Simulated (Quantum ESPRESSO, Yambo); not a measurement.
# A GW chain in Yambo: AlN (honeycomb monolayer), part 2 of 2

How does a plane-wave GW calculation on AlN (honeycomb monolayer) run from the first input to the gap?

Quantum ESPRESSO 7.5 and Yambo 5.3.0; PBE and many-body steps on it, plane waves. Known limits of the many-body steps: not at the basis limit.

So far. Step 3 (Bands along the symmetry lines): The gap is 2.906 eV, as in the run before at this level. Step 4 (Empty states on the mesh, 9×9×1 mesh, 59 bands): On this mesh the gap is 2.906 eV.

## Step 5: Conversion and set-up

This step: Yambo 5.3.0; conversion and set-up on PBE, plane waves, norm-conserving pseudopotentials.

The states are converted to the many-body program's format and the q mesh is built.

Started as:

```sh
> (cd o/x.save; p2y > p2y.log; mv SAVE ../..); yambo > setup.log
```

Output:

```text
 Yambo, version 5.3.0

 [02] CORE Variables Setup
 =========================

  [02.01] Unit cells
  ==================

  Cell kind             :  HCP
  Atoms in the cell     :  Al  N
  number of Al atoms    :  1
  number of N  atoms    :  1

  List of atomic masses
  Mass of Al    :  26.98200
  Mass of N     :  14.00700

  List of atomic coordinates    : [cc]
  Al1       : -0.10652E-09   3.4121       13.228      order 1
  N1       :   2.95493   1.70603  13.22808  order 2

  Alat factors          :   5.90986   5.11809  26.45617 [a.u.]
  Direct lattice volume :  800.2257 [a.u.]
  Direct lattice vectors:  A[ 1 ]  A[ 2 ]  A[ 3 ]
   A[ 1 ]:   1.0000     -0.73845E-10   0.0000      [iru]
    5.9099     -0.37795E-09   0.0000      [cc]
   A[ 2 ]: -0.500000  1.000000  0.000000  [iru]
  -2.954932  5.118092  0.000000  [cc]
   A[ 3 ]:  0.000000  0.000000  1.000000  [iru]
    0.00000   0.00000  26.45617  [cc]

  Recip. lattice volume :  0.309975 [a.u.]
  Recip. lattice vectors:  B[ 1 ]  B[ 2 ]  B[ 3 ]
   B[ 1 ]:  1.000000  0.500000  0.000000  [iku]
   1.063169  0.613821 -0.000000  [cc]
   B[ 2 ]:  0.73845E-10   1.0000       0.0000      [iku]
   0.78510E-10   1.2276      -0.0000      [cc]
   B[ 3 ]:  0.000000  0.000000  1.000000  [iku]
  -0.000000 -0.000000  0.237494  [cc]

  [02.02] Symmetries
  ==================

  Inversion symmetry    : yes
  Spatial inversion     : no
  Inversion index       :  13
  K-space Time-reversal : yes
  Magnetic symmetries   : no
  Time-reversal derived K-space symmetries:  13  24
  Group table correct   : yes
  Symmetries units      :  [cc]

   [S  1]:   1.0000      0.34192E-26   0.0000      0.49690E-16   1.0000       0.0000       0.0000       0.0000       1.0000
   [S  2]:  -1.0000      0.12790E-09   0.0000      0.11077E-09   1.0000       0.0000       0.0000       0.0000      -1.0000
   [S  3]: -0.500000  0.866025  0.000000 -0.866025 -0.500000  0.000000  0.000000  0.000000  1.000000
[...]
[S  9]: -0.500000 -0.866025  0.000000  0.866025 -0.500000  0.000000  0.000000  0.000000 -1.000000
   [S 10]: -0.500000  0.866025  0.000000 -0.866025 -0.500000  0.000000  0.000000  0.000000 -1.000000
     [... 12 further rows ...]
   [S*23]: -0.500000 -0.866025 -0.000000 -0.866025  0.500000 -0.000000 -0.000000 -0.000000 -1.000000
   [S*24]: -0.500000  0.866025 -0.000000  0.866025  0.500000 -0.000000 -0.000000 -0.000000 -1.000000

  [02.03] Reciprocal space
  ========================

  nG shells         :   3204
  nG charge         :   65915
  nG WFs            :  10383
  nC WFs            :   8298
  G-vecs. in first 80 shells:  [ Number ]
     1    3    5    7    9   11   17   29   41
    53   55   67   69   81   93   95  107  113
   115  127  139  151  163  175  177  189  195
[...]
777   789   801   825   837   849   861   873
  ...
  Shell energy in first 80 shells:  [ mHa ]
[...]
WF components:   8153
  K [ 2]         [rlu]:  0.79364E-27  0.11111       0.0000
         WF components:   8196
  K [ 3]         [rlu]: -0.16439E-26  0.22222       0.0000
         WF components:   8226
[...]
K [ 8]         [rlu]:  0.111111  0.333333  0.000000
[...]
K [ 9]         [rlu]:  0.111111  0.444444  0.000000
[...]
K [10]         [rlu]:  0.222222  0.222222  0.000000
[...]
K [11]         [rlu]:  0.222222  0.333333  0.000000
         WF components:   8269
  K [12]         [rlu]:  0.333333  0.333333  0.000000
         WF components:   8298

  [02.05] Energies & Occupations
  ==============================

  [X] === General ===
  [X] Electronic Temperature                        :  0.000000  0.000000 [eV K]
  [X] Bosonic    Temperature                        :  0.000000  0.000000 [eV K]
  [X] Finite Temperature mode                       : no
  [X] El. density                                   :  0.67464E+23 [cm-3]
  [X] Fermi Level                                   : -3.132387 [eV]

  [X] === Gaps and Widths ===
  [X] Conduction Band Min                           :  2.906104 [eV]
  [X] Valence Band Max                              :  0.000000 [eV]
  [X] Filled Bands                                  :   4
  [X] Empty Bands                                   :    5   59
  [X] Direct Gap                                    :  3.616069 [eV]
  [X] Direct Gap localized at k                     :  1
  [X] Indirect Gap                                  :  2.906104 [eV]
  [X] Indirect Gap between kpts                     :  12   1
  [X] Last valence band width                       :  1.189183 [eV]
  [X] 1st conduction band width                     :  3.103940 [eV]

  E @ K [ 1]:  [eV]
  -13.66270  -2.25849  -0.70996  -0.70996   2.90610   4.98062   5.37620   7.13028
  occ @ K [ 1]
[...]
E @ K [ 2]:  [eV]
[...]
occ @ K [ 2]
[...]
E @ K [ 3]:  [eV]
[...]
occ @ K [ 3]
[...]
E @ K [ 8]:  [eV]
[...]
occ @ K [ 8]
[...]
E @ K [ 9]:  [eV]
[...]
occ @ K [ 9]
[...]
E @ K [10]:  [eV]
[...]
occ @ K [10]
[...]
E @ K [11]:  [eV]
[...]
occ @ K [11]
[...]
E @ K [12]:  [eV]
  -12.09056  -3.83031  -3.60656   0.00000   6.01004   8.07562   8.31341   9.15239
  occ @ K [12]
   2.000000  2.000000  2.000000  2.000000  0.000000  0.000000  0.000000  0.000000

 [03] Transferred momenta grid and indexing
 ==========================================

 IBZ Q-points                                      :  12
 BZ  Q-points                                      :   81

 K/Q-points units:
 rlu = crystal or reduced units; cc = cartesian coordinates; iku = interal k-units

 Q [ 1]         [rlu]:  0.000000  0.000000  0.000000
 Q [ 2]         [rlu]:  0.63752E-17  0.11111       0.0000
 Q [ 3]         [rlu]:  0.12750E-16  0.22222       0.0000
[...]
Q [ 8]         [rlu]:  0.111111  0.333333  0.000000
 Q [ 9]         [rlu]:  0.111111  0.444444  0.000000
 Q [10]         [rlu]:  0.222222  0.222222  0.000000
 Q [11]         [rlu]:  0.222222  0.333333  0.000000
 Q [12]         [rlu]:  0.333333  0.333333  0.000000

  [03.01] X indexes
  =================

   [03.01.01] Sigma indexes
   ========================

 [06] Game Over & Game summary
```

## Step 6: Screening and self-energy, 9×9×1 mesh, 59 bands, screening to 108.8 eV

G0W0 replaces the xc potential by the self-energy, built once from these orbitals. Only a window of levels is corrected, while the sums run over the empty bands that the input names.

This step: G0W0 on PBE, plane waves, norm-conserving pseudopotentials.

Input file gw1.in:

```
HF_and_locXC
gw0
dyson
ppa
em1d
rim_cut
rim_w
RandQpts= 3000000
RandGvec= 100 RL
CUTGeo= "slab z"
RandGvecW= 9 RL
EXXRLvcs= 72 Ry
VXCRLvcs= 288 Ry
Chimod= "HARTREE"
% BndsRnXp
 1 | 59 |
%
NGsBlkXp= 8 Ry
% LongDrXp
 1 | 1 | 0 |
%
% GbndRnge
 1 | 59 |
%
DysSolver= "n"
ExtendOut
PPAPntXp= 27.21138 eV
% QPkrange
 1 | 12 | 2 | 8 |
%
```

Started as:

```sh
> OMP_NUM_THREADS=1 mpirun -n 4 yambo -F gw1.in -J gw1 -C gw1 > gw1.log
```

Output:

```text
 Yambo, version 5.3.0

 [02] CORE Variables Setup
 =========================

  [... cell, symmetries and grids as in the set-up ...]

  [02.05] Energies & Occupations
  ==============================

  [X] === General ===
  [X] Electronic Temperature                        :  0.000000  0.000000 [eV K]
  [X] Bosonic    Temperature                        :  0.000000  0.000000 [eV K]
  [X] Finite Temperature mode                       : no
  [X] El. density                                   :  0.67464E+23 [cm-3]
  [X] Fermi Level                                   : -3.132387 [eV]

  [X] === Gaps and Widths ===
  [X] Conduction Band Min                           :  2.906104 [eV]
  [X] Valence Band Max                              :  0.000000 [eV]
  [X] Filled Bands                                  :   4
  [X] Empty Bands                                   :    5   59
  [X] Direct Gap                                    :  3.616069 [eV]
  [X] Direct Gap localized at k                     :  1
  [X] Indirect Gap                                  :  2.906104 [eV]
  [X] Indirect Gap between kpts                     :  12   1
  [X] Last valence band width                       :  1.189183 [eV]
  [X] 1st conduction band width                     :  3.103940 [eV]

 [03] Transferred momenta grid and indexing
 ==========================================

 IBZ Q-points                                      :  12
 BZ  Q-points                                      :   81

 K/Q-points units:
 rlu = crystal or reduced units; cc = cartesian coordinates; iku = interal k-units

 Q [ 1]         [rlu]:  0.000000  0.000000  0.000000
 Q [ 2]         [rlu]:  0.63752E-17  0.11111       0.0000
 Q [ 3]         [rlu]:  0.12750E-16  0.22222       0.0000
 Q [ 4]         [rlu]:  0.19126E-16  0.33333       0.0000
 Q [ 5]         [rlu]:  0.25501E-16  0.44444       0.0000
 Q [ 6]         [rlu]:  0.111111  0.111111  0.000000
 Q [ 7]         [rlu]:  0.111111  0.222222  0.000000
 Q [ 8]         [rlu]:  0.111111  0.333333  0.000000
 Q [ 9]         [rlu]:  0.111111  0.444444  0.000000
 Q [10]         [rlu]:  0.222222  0.222222  0.000000
 Q [11]         [rlu]:  0.222222  0.333333  0.000000
 Q [12]         [rlu]:  0.333333  0.333333  0.000000

 [04] Coloumb potential Random Integration (RIM)
 ===============================================

 Performing RIM of v_slab

  [04.01] RIM initialization
  ==========================

  * Diagonal components only detected *

  8 x (sBL volume)        :  0.030615 [a.u.]
  sBZ random points       :  3000000
  Points outside the sBZ  :  24000829
  RL volume               :  0.309975 [a.u.]
  Integrated volume       :  0.309965 [a.u.]

  [04.02] RIM integrals
  =====================

  Gamma point sphere radius             :  0.032028 [a.u.]
  Points outside the sphere             :  2398884
  [Int_sBZ(q=0) 1/q^2]*(Vol_sBZ)^(-1/3) =:  7.268444
                                 should be <:  7.795600

  Summary of Coulomb integrals for non-metallic bands |Q|[au] RIM/Bare

  Q [1] 0.100000E-4 0.932378 * Q [2] 0.136405 0.909056
  Q [6] 0.236260 0.992058 * Q [3] 0.272809 1.002035
  Q [7] 0.360893 1.010014 * Q [4] 0.409214 1.010368
  Q [10] 0.472520 1.009377 * Q [8] 0.491814 1.009017
  Q [5] 0.545619 1.007894 * Q [11] 0.594574 1.006869
  Q [9] 0.625085 1.006330 * Q [12] 0.708779 1.005013
  Non-periodic chartesian directions : none
  Optical renormalization            :  26.45617 [au]
  Polarizability dimension           : length

 [05] Coloumb potential CutOffslab
 =================================

 Cut directionsZ
 Slab Cutoff:Z
 Symmetry test passed : yes

 [06] Dipoles
 ============

  [06.01] Setup: observables and procedures
  =========================================

 [07] Dynamic Dielectric Matrix (PPA)
 ====================================

 [WR./gw1//ndb.pp]---------------------------------------------------------------
  Brillouin Zone Q/K grids (IBZ/BZ)                :   12   81   12   81
  RL vectors                                       :  10391 [WF]
  Coulomb cutoff potential                         : slab z
  Electronic Temperature                           :  0.000000 [K]
  Bosonic    Temperature                           :  0.000000 [K]
  PPA    diel. fun.  energies                      : Perdew, Burke & Ernzerhof(X)+Perdew, Burke & Ernzerhof(C)
  wavefunctions                                    : Perdew, Burke & Ernzerhof(X)+Perdew, Burke & Ernzerhof(C)
  Global Gauge                                     : length
  X matrix size                                    :   317
  X band range                                     :    1   59
  X e/h energy range                               : -1.000000 -1.000000 [eV]
  X Time ordering                                  : R
  X Hxc Kernel                                     : HARTREE
  X Drude frequency                                :  0.000000  0.000000
  X poles                                          :  100.0000 [o/o]
  RL vectors in the sum                            :  10391
  [r,Vnl] included                                 : yes
  Field direction                                  :  0.707107E-5  0.707107E-5   0.00000
  BZ energy Double Grid                            : no
  BZ energy DbGd points                            : 0
  BZ Q point size factor                           : -1.000000
  X Optical Averaged directions                    : none

 [08] Local Exchange-Correlation + Non-Local Fock
 ================================================

 [VXC] Plane waves :   65915
 [EXS] Plane waves :   8177

 QP @ state[ 1 ] K range:   1  12
 QP @ state[ 1 ] b range:   2   8

 [xc] Functional : Perdew, Burke & Ernzerhof(X)+Perdew, Burke & Ernzerhof(C)
 [xc] LIBXC used to calculate xc functional
  PP Number of Atomic Species                      :  2
  NLCC RL compoments                               :   65915
  PP Number of Atomic Species                      :  2
  NLCC RL compoments                               :   65915

 [xc] E_xc :  -3.385774 [Ha]
      E_xc :  -6.771548 [Ry]

  Local XC kind (lXC) : Perdew, Burke & Ernzerhof(X)+Perdew, Burke & Ernzerhof(C)
  Non-Local XC kind (nlXC) : Hartree-Fock

  Corrections @ K [1] :  [eV]
 <2|nlXC|2> = -16.41970  0.15162E-16 <2|lXC|2> = -11.72811 -0.56827E-30
 <3|nlXC|3> = -21.16154  0.10487E-16 <3|lXC|3> = -16.86432 -0.37763E-15
 <4|nlXC|4> = -21.16154  0.11025E-16 <4|lXC|4> = -16.86431 -0.37763E-15
 <5|nlXC|5> = -3.617377  0.69692E-18 <5|lXC|5> = -6.791516  0.94408E-16
 <6|nlXC|6> = -2.004466 -0.29646E-18 <6|lXC|6> = -4.026278 -0.87188E-26
 <7|nlXC|7> = -0.685114  0.21108E-18 <7|lXC|7> = -1.573557  0.11801E-16
 <8|nlXC|8> = -1.674068  0.24832E-18 <8|lXC|8> = -3.750780 -0.47204E-16

  Corrections @ K [2] :  [eV]
 <2|nlXC|2> = -16.50665 -0.18622E-17 <2|lXC|2> = -11.88158  0.18882E-15
 <3|nlXC|3> = -20.44882  0.65116E-17 <3|lXC|3> = -16.02071 -0.18882E-15
 <4|nlXC|4> = -21.09456 -0.18196E-16 <4|lXC|4> = -16.74606 -0.47204E-16
[...]
Corrections @ K [3] :  [eV]
[...]
Corrections @ K [4] :  [eV]
[...]
Corrections @ K [5] :  [eV]
[...]
[... 6 further k-points ...]
  Corrections @ K [12] :  [eV]
[...]
<4|nlXC|4> = -19.02892 -0.18301E-17 <4|lXC|4> = -15.13151 -0.33932E-31
 <5|nlXC|5> = -2.617806 -0.14648E-20 <5|lXC|5> = -6.808148 -0.36878E-17
 <6|nlXC|6> = -4.391575  0.34399E-18 <6|lXC|6> = -9.321174 -0.14161E-15
 <7|nlXC|7> = -2.093463 -0.65148E-18 <7|lXC|7> = -5.986544  0.85435E-28
 <8|nlXC|8> = -5.036296 -0.79021E-18 <8|lXC|8> = -10.02642 -0.47204E-16

  [08.01] Hartree-Fock occupations report
  =======================================

  [Hartree-Fock] === General ===
  [Hartree-Fock] Electronic Temperature             :  0.000000  0.000000 [eV K]
  [Hartree-Fock] Bosonic    Temperature             :  0.000000  0.000000 [eV K]
  [Hartree-Fock] Finite Temperature mode            : no
  [Hartree-Fock] El. density                        :  0.67464E+23 [cm-3]
  [Hartree-Fock] Fermi Level                        : -3.132387 [eV]

  [Hartree-Fock] === Gaps and Widths ===
  [Hartree-Fock] Conduction Band Min                :  6.080244 [eV]
  [Hartree-Fock] Valence Band Max                   : -3.897403 [eV]
  [Hartree-Fock] Filled Bands                       :   4
  [Hartree-Fock] Empty Bands                        :    5   59
  [Hartree-Fock] Direct Gap                         :  11.08743 [eV]
  [Hartree-Fock] Direct Gap localized at k          :  1
  [Hartree-Fock] Indirect Gap                       :  9.977647 [eV]
  [Hartree-Fock] Indirect Gap between kpts          :  12   1
  [Hartree-Fock] Last valence band width            :  1.608537 [eV]
  [Hartree-Fock] 1st conduction band width          :  4.120142 [eV]

 [09] Dyson equation: Newton solver
 ==================================

  [09.01] RIM-W interpolation
  ===========================

  [WARNING] RIM-W works only for 2D semiconductors with slab cutoff
  Found compatible q grid: 2D
  q_min[ 1 ]:  0.11111      0.24760E-11   0.0000     [rlu]
   0.111111  0.055556  0.000000 [iku]
  q_min[ 2 ]:  0.63752E-17  0.11111       0.0000     [rlu]
   0.82050E-11  0.11111       0.0000     [iku]
  G-vectors :   9
  G-vectors loaded:   61
  Number of interpolated frequencies:  2

  Evaluating coefficients q = 0
  Evaluating coefficients q = 0

  [09.02] RIM-W integrals
  =======================

  8 x (sBL volume)        :  0.030615 [a.u.]
  sBZ random points       :  3000000
  Points outside the sBZ  :  24000829
  RL volume               :  0.309975 [a.u.]
  Integrated volume       :  0.309965 [a.u.]

  [09.03] RIM integrals
  =====================

  Comparison between head Wc = W - v averages: < Wc > [au] RIM-W/RIM

   < -Wc [Q = 1] > 0.974291E-2 0.561966E-5 * < -Wc [Q = 2] > 0.002896 0.002809
   < -Wc [Q = 3] > 0.650252E-3 0.641156E-3 * < -Wc [Q = 4] > 0.233245E-3 0.230855E-3
   < -Wc [Q = 5] > 0.106770E-3 0.105975E-3 * < -Wc [Q = 6] > 0.914488E-3 0.900532E-3
   < -Wc [Q = 7] > 0.325420E-3 0.322071E-3 * < -Wc [Q = 8] > 0.143557E-3 0.142524E-3
   < -Wc [Q = 9] > 0.735499E-4 0.731529E-4 * < -Wc [Q = 10] > 0.161463E-3 0.160415E-3
   < -Wc [Q = 11] > 0.864179E-4 0.860469E-4 * < -Wc [Q = 12] > 0.530241E-4 0.528944E-4

  Comparison between head Wc = W - v averages: < Wc > [au] RIM-W/RIM

   < -Wc [G = 1,G`=0] > 0.974291E-2 0.561966E-5 * < -Wc [G = 2,G`=0] >-0.854501E-3  0.00000
   < -Wc [G = 3,G`=0] >-0.854501E-3  0.00000 * < -Wc [G = 4,G`=0] > 0.488883E-4  0.00000
   < -Wc [G = 5,G`=0] > 0.488883E-4  0.00000 * < -Wc [G = 6,G`=0] >-0.259065E-4  0.00000
   < -Wc [G = 7,G`=0] >-0.259065E-4  0.00000 * < -Wc [G = 8,G`=0] > 0.307077E-6  0.00000
   < -Wc [G = 9,G`=0] > 0.307077E-6  0.00000

 [10] G0W0 (W PPA)
 =================

 [  GW  ] Bands range     :    1   59
 [GW/PPA] G damping       :  0.100000 [eV]

 QP @ state[ 1 ] K range:   1  12
 QP @ state[ 1 ] b range:   2   8

  Sc/G bands                                       :    1   59
  Sc/G damping                                     :  0.100000 ev
  Sc bands terminator                              : no
  Sx RL components                                 :   8177

  QP @ state[ 1 ] K range                          :   1  12
  QP @ state[ 1 ] b range                          :   2   8
  GF energies kind                                 : Perdew, Burke & Ernzerhof(X)+Perdew, Burke & Ernzerhof(C)
  GF WF`s kind                                     : Perdew, Burke & Ernzerhof(X)+Perdew, Burke & Ernzerhof(C)
  Xs energies kind                                 : Perdew, Burke & Ernzerhof(X)+Perdew, Burke & Ernzerhof(C)
  Xs WF`s kind                                     : Perdew, Burke & Ernzerhof(X)+Perdew, Burke & Ernzerhof(C)

 [14] Game Over & Game summary
```

Numbers from this step:

```
G0W0 gap on the mesh                         : 5.040 eV
starting gap on the mesh                     : 2.906 eV
k of the valence top                         : 0.3333, 0.3333, 0
k of the conduction bottom                   : 0, 0, 0
least direct G0W0 gap on the computed points : 5.640 eV
Z at the valence top                         : 0.7908
Z at the conduction bottom                   : 0.8663
```

The gap on the mesh goes from 2.91 eV to 5.04 eV, a correction of +2.13 eV.

Limits: finite bands, cutoff and mesh. v1 is the top filled band, c1 the lowest empty one. The levels before and after the correction (eV, zero at the valence-band top of each column):

```csv
,conduction bottom,valence top
Kohn-Sham,2.91,0.00
G0W0,5.04,0.00
```

```
                        level  energy (eV)
Kohn-Sham                Γ v3       -2.258
Kohn-Sham             Γ v2-v1       -0.710
Kohn-Sham                Γ c1        2.906
Kohn-Sham                Γ c2        4.981
Kohn-Sham                Γ c3        5.376
Kohn-Sham                Γ c4        7.130
Kohn-Sham  (0.333 0.333 0) v3       -3.830
Kohn-Sham  (0.333 0.333 0) v2       -3.607
Kohn-Sham  (0.333 0.333 0) v1        0.000
Kohn-Sham  (0.333 0.333 0) c1        6.010
Kohn-Sham  (0.333 0.333 0) c2        8.076
Kohn-Sham  (0.333 0.333 0) c3        8.313
Kohn-Sham  (0.333 0.333 0) c4        9.152
     G0W0                Γ v3       -2.930
     G0W0             Γ v2-v1       -0.600
     G0W0                Γ c1        5.040
     G0W0                Γ c2        6.864
     G0W0                Γ c3        6.645
     G0W0                Γ c4        8.880
     G0W0  (0.333 0.333 0) v3       -4.294
     G0W0  (0.333 0.333 0) v2       -4.125
     G0W0  (0.333 0.333 0) v1        0.000
     G0W0  (0.333 0.333 0) c1        8.247
     G0W0  (0.333 0.333 0) c2       10.816
     G0W0  (0.333 0.333 0) c3       10.599
     G0W0  (0.333 0.333 0) c4       12.099
```

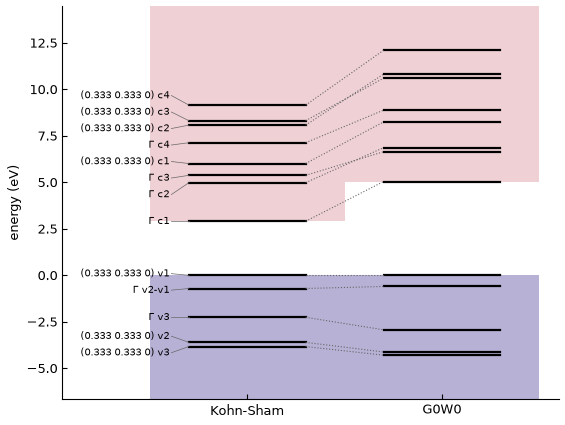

Levels before and after the correction. Shaded: valence and conduction bands.

## Step 7: Where the time went

Times are wall times on the hardware named with each run, good to a factor of about two.

```
                          step     time  memory (GiB)
                  ground state    7.7 s          0.33
bands along the symmetry lines    4.3 s          0.27
      empty states on the mesh     10 s           0.4
```

## Step 8: Results

| Property | Result |
| --- | --- |
| PBE gap | 2.91 eV, indirect |
| G0W0 gap on the mesh | 5.04 eV |
| GW settings | 9×9×1 mesh, 59 bands, screening to 108.8 eV, Godby-Needs plasmon pole |
| known limits | not at the basis limit |

What this shows: G0W0 moves the gap on the mesh from 2.91 eV to 5.04 eV (+2.13 eV), with Z of 0.79 and 0.87 at the edges. The dearest step here is «screening and self-energy». Bands and cutoff are finite, so the gap is not at the basis limit. The miss can reach some tenths of an eV and take either sign; the mesh is an error of its own.

[Paths, hosts, dates, memory and timing lines, banners, echoed tables and standing remarks are left out of the program output.]

[Logs are printed without paths, hosts, clocks, repeated set-up lines and the standing remarks that a program may print on its own settings, such as how far it seeks lower states.]

[Runs of the session that timed out or met a known fault of the program may be left out.]

[Hosts, paths, dates, database ids (printed as entryN), source tags and the programs' standing remarks are cut or masked in the printed files.]
